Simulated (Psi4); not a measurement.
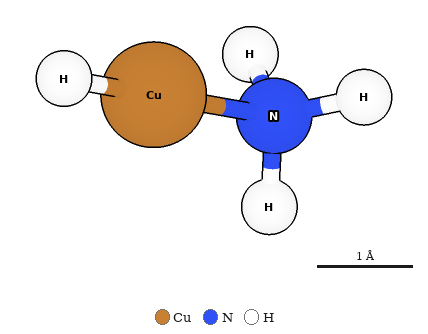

Fig. 1: The input geometry (ball-and-stick view, seen at a tilt). Sticks mark near contacts. Bond lengths as drawn: Cu–H 1.45 Å, Cu–N 1.97 Å and H–N 1.02 Å.

## Optimise calculation, with input and output: CuNH4 (charge −1)

System: CuNH4 (Cu(NH3)H), charge −1, multiplicity 2.
Method: tau-HCTH/STO-6G, UKS (Psi4 1.11).

The run did not end well. The geometry comes from this level: GFN2-xTB.

The input (run.py)
```python
import psi4

psi4.set_memory('1600 MB')
psi4.set_num_threads(1)
psi4.set_output_file('run.log', False)

with open('cuh4n.xyz') as f:
    atoms = ''.join(f.readlines()[2:])
geom = psi4.geometry('-1 2\n' + atoms + 'symmetry c1')

options = {'reference': 'uks', 'scf_type': 'df', 'geom_maxiter': 50, 'level_shift': 0.3, 'level_shift_cutoff': 1e-09, 'd_convergence': 1e-06, 'maxiter': 150}
psi4.set_options(options)

energy_value, wavefunction = psi4.optimize("t-hcth/STO-6G", molecule=geom, return_wfn=True)
print(f'total energy {energy_value:.8f} hartree = {energy_value * 27.211386:.5f} eV')
print(geom.to_string(dtype='xyz', units='Angstrom'))
```

File cuh4n.xyz
```
6
CuH4N
Cu    -0.012740     0.006930    -1.240190
N      0.000760    -0.001200     0.729060
H     -0.413680     0.860500     1.078460
H      0.964450    -0.071390     1.049950
H     -0.532190    -0.799250     1.068800
H     -0.006600     0.004410    -2.686070
```

Launched with:
```bash
python run.py
```

Output
```
:19:16:45,31 INFO     [psi4.optking.optwrapper:318] Creating a UserComputer
:19:16:45,32 INFO     [psi4.optking.optwrapper:326]
    			-----------------------------------------

    			 OPTKING 3.0: for geometry optimizations

    			        with contributions from

    			-----------------------------------------

:19:16:45,32 INFO     [psi4.optking.optwrapper:356]
		 -- Optimization Parameters --
	GEOM_MAXITER                   =              50
	ALG_GEOM_MAXITER               =              50
	PRINT                          =               1
	OPT_TYPE                       =             MIN
	STEP_TYPE                      =             RFO
	PROGRAM                        =            PSI4
	STEEPEST_DESCENT_TYPE          =         OVERLAP
	CONJUGATE_GRADIENT_TYPE        =        FLETCHER
	OPT_COORDINATES                =        INTERNAL
	RFO_FOLLOW_ROOT                =           False
	RFO_ROOT                       =               0
	ACCEPT_SYMMETRY_BREAKING       =           False
	DYNAMIC_LVL                    =               0
	DYNAMIC_LVL_MAX                =               0
	IRC_STEP_SIZE                  =             0.2
	IRC_DIRECTION                  =         FORWARD
	IRC_POINTS                     =              20
	IRC_MODE                       =          NORMAL
	IRC_CONVERGENCE                =            -0.7
	INTRAFRAG_STEP_LIMIT           =             0.5
	INTRAFRAG_STEP_LIMIT_MIN       =           0.001
	INTRAFRAG_STEP_LIMIT_MAX       =             1.0
	INTERFRAG_STEP_LIMIT           =             0.5
	INTERFRAG_STEP_LIMIT_MIN       =           0.001
	INTERFRAG_STEP_LIMIT_MAX       =             1.0
	ENSURE_BT_CONVERGENCE          =           False
	SIMPLE_STEP_SCALING            =           False
	CONSECUTIVE_BACKSTEPS          =               0
	RFO_NORMALIZATION_MAX          =             100
	RSRFO_ALPHA_MAX                =     100000000.0
	PRINT_TRAJECTORY_XYZ_FILE      =           False
	WRITE_TRAJECTORY               =           False
	FROZEN_DISTANCE                =
	FROZEN_BEND                    =
gradient() will perform analytic gradient computation.

   => Loading Basis Set <=

    Name: STO-6G
    Role: ORBITAL
    Keyword: BASIS

         ---------------------------------------------------------
                                   SCF
                              UKS Reference
                        1 Threads,   1525 MiB Core
         ---------------------------------------------------------

  ==> Geometry <==

    Molecular point group: c1
    Full point group: C1

    Geometry (in Angstrom), charge = -1, multiplicity = 2:

       Center              X                  Y                   Z               Mass
    ------------   -----------------  -----------------  -----------------  -----------------
         CU          -0.003118350061     0.001822498768    -0.408703655708    62.929597720000
         N            0.010381649939    -0.006307501232     1.560546344292    14.003074004430
         H           -0.404058350061     0.855392498768     1.909946344292     1.007825032230
         H            0.974071649939    -0.076497501232     1.881436344292     1.007825032230
         H           -0.522568350061    -0.804357501232     1.900286344292     1.007825032230
         H            0.003021649939    -0.000697501232    -1.854583655708     1.007825032230

  Running in c1 symmetry.

  Rotational constants: A =      6.03993  B =      0.27928  C =      0.27927 [cm^-1]
  Rotational constants: A = 181072.55859  B =   8372.54615  C =   8372.43096 [MHz]
  Nuclear repulsion =   96.955279828491442

  Charge       = -1
  Multiplicity = 2
  Electrons    = 41
  Nalpha       = 21
  Nbeta        = 20

  ==> Algorithm <==

  SCF Algorithm Type is DF.
  DIIS enabled.
  MOM disabled.
  Fractional occupation disabled.
  Guess Type is SAD.
  Energy threshold   = 1.00e-08
  Density threshold  = 1.00e-06
  Integral threshold = 1.00e-12

  ==> Primary Basis <==

  Basis Set: STO-6G
    Blend: STO-6G
    Number of shells: 15
    Number of basis functions: 27
    Number of Cartesian functions: 28
    Spherical Harmonics?: true
    Max angular momentum: 2

  ==> DFT Potential <==

   => LibXC <=

    Version 7.1.2

   => Composite Functional: T-HCTH <=

    Tau HCTH Meta-GGA XC Functional

    Deriv               =              1
    GGA                 =           TRUE
    Meta                =           TRUE

    Exchange Hybrid     =          FALSE
    MP2 Hybrid          =          FALSE

   => Exchange Functionals <=

    1.0000   XC_MGGA_X_TAU_HCTH

   => Correlation Functionals <=

    1.0000   XC_GGA_C_TAU_HCTH

   => LibXC Density Thresholds  <==

    XC_GGA_C_TAU_HCTH:  1.00E-14
    XC_MGGA_X_TAU_HCTH:  1.00E-15

   => Molecular Quadrature <=

    Radial Scheme          =       TREUTLER
    Pruning Scheme         =           NONE
    Nuclear Scheme         =       TREUTLER

    Blocking Scheme        =         OCTREE
    BS radius alpha        =              1
    Pruning alpha          =              1
    Radial Points          =             75
    Spherical Points       =            302
    Total Points           =         129849
    Total Blocks           =           1024
    Max Points             =            256
    Max Functions          =             27
    Weights Tolerance      =       1.00E-15

   => Loading Basis Set <=

    Name: (STO-6G AUX)
    Role: JKFIT
    Keyword: DF_BASIS_SCF

  ==> Integral Setup <==

  DFHelper Memory: AOs need 0.004 GiB; user supplied 0.912 GiB.
  SCF_SUBTYPE=INCORE selected. In-core MEM_DF algorithm will be used.
  Using in-core AOs.

  ==> MemDFJK: Density-Fitted J/K Matrices <==

    J tasked:                   Yes
    K tasked:                    No
    wK tasked:                   No
    Memory [MiB]:               933
    Algorithm:                 Core
    Schwarz Cutoff:           1E-12
    Mask sparsity (%):       1.3717
    Fitting Condition:        1E-10

   => Auxiliary Basis Set <=

  Basis Set: (STO-6G AUX)
    Blend: DEF2-UNIVERSAL-JKFIT
    Number of shells: 107
    Number of basis functions: 413
    Number of Cartesian functions: 550
    Spherical Harmonics?: true
    Max angular momentum: 6

  Cached 100.0% of DFT collocation blocks in 0.206 [GiB].

  Minimum eigenvalue in the overlap matrix is 2.2707280750E-01.
  Reciprocal condition number of the overlap matrix is 9.2226196914E-02.
    Using symmetric orthogonalization.

  ==> Pre-Iterations <==

  SCF Guess: Superposition of Atomic Densities via on-the-fly atomic UHF (no occupation information).

   -------------------------
    Irrep   Nso     Nmo
   -------------------------
     A         27      27
   -------------------------
    Total      27      27
   -------------------------

  ==> Iterations <==

                           Total Energy        Delta E     RMS |[F,P]|

   @DF-UKS iter SAD: -1688.10507506430804   -1.68811e+03   0.00000e+00
   @DF-UKS iter   1: -1687.09322234568367    1.01185e+00   3.24719e-02 DIIS/ADIIS/SHIFT
   @DF-UKS iter   2: -1657.02230172344048    3.00709e+01   1.10781e-01 ADIIS/SHIFT
   @DF-UKS iter   3: -1662.28794922100110   -5.26565e+00   1.25021e-01 ADIIS/SHIFT
   @DF-UKS iter   4: -1666.98630419304959   -4.69835e+00   2.08915e-01 ADIIS/SHIFT
   @DF-UKS iter   5: -1675.51965410236130   -8.53335e+00   2.23331e-01 ADIIS/SHIFT
   @DF-UKS iter   6: -1681.54304663836683   -6.02339e+00   1.53403e-01 ADIIS/SHIFT
   @DF-UKS iter   7: -1684.06592084004910   -2.52287e+00   1.01414e-01 ADIIS/SHIFT
   @DF-UKS iter   8: -1685.03838663631223   -9.72466e-01   7.56835e-02 DIIS/ADIIS/SHIFT
   @DF-UKS iter   9: -1686.02319531208468   -9.84809e-01   4.73861e-02 DIIS/ADIIS/SHIFT
[... 131 lines of further cycles ...]
   @DF-UKS iter 141: -1688.59955485950218   -1.23177e+00   2.57877e-02 DIIS/ADIIS/SHIFT
   @DF-UKS iter 142: -1687.49138879406860    1.10817e+00   3.00411e-02 DIIS/ADIIS/SHIFT
   @DF-UKS iter 143: -1687.63390511658645   -1.42516e-01   3.00165e-02 DIIS/ADIIS/SHIFT
   @DF-UKS iter 144: -1687.69137318044363   -5.74681e-02   3.07841e-02 DIIS/ADIIS/SHIFT
   @DF-UKS iter 145: -1687.83680813146384   -1.45435e-01   3.25585e-02 DIIS/ADIIS/SHIFT
   @DF-UKS iter 146: -1687.92009291511158   -8.32848e-02   3.33208e-02 DIIS/ADIIS/SHIFT
   @DF-UKS iter 147: -1688.06395653970958   -1.43864e-01   3.40234e-02 DIIS/ADIIS/SHIFT
   @DF-UKS iter 148: -1688.26922297372039   -2.05266e-01   3.38964e-02 DIIS/ADIIS/SHIFT
   @DF-UKS iter 149: -1688.81810084794279   -5.48878e-01   2.52139e-02 DIIS/ADIIS/SHIFT
   @DF-UKS iter 150: -1688.97431829232005   -1.56217e-01   2.03907e-02 DIIS/ADIIS/SHIFT

PsiException: Could not converge SCF iterations in 150 iterations.

  Failed to converge.
```

What the run reported

```json
{"quantity": "outcome", "value": "not converged"}
{"quantity": "hardware", "value": "1 thread of Intel Xeon (Granite Rapids), 16 GiB of memory available, shared host"}
{"quantity": "wall time", "value": "31 s"}
{"quantity": "peak memory", "value": "0.45 GiB"}
```

Diagnosis

The run did not converge: “psi4.driver.p4util.exceptions.SCFConvergenceError: Could not converge SCF iterations in 150 iterations.” Its last values are not results. The record of the run, not the program, notes: occupations held by overlap or a lasting level shift; may not be the lowest state.
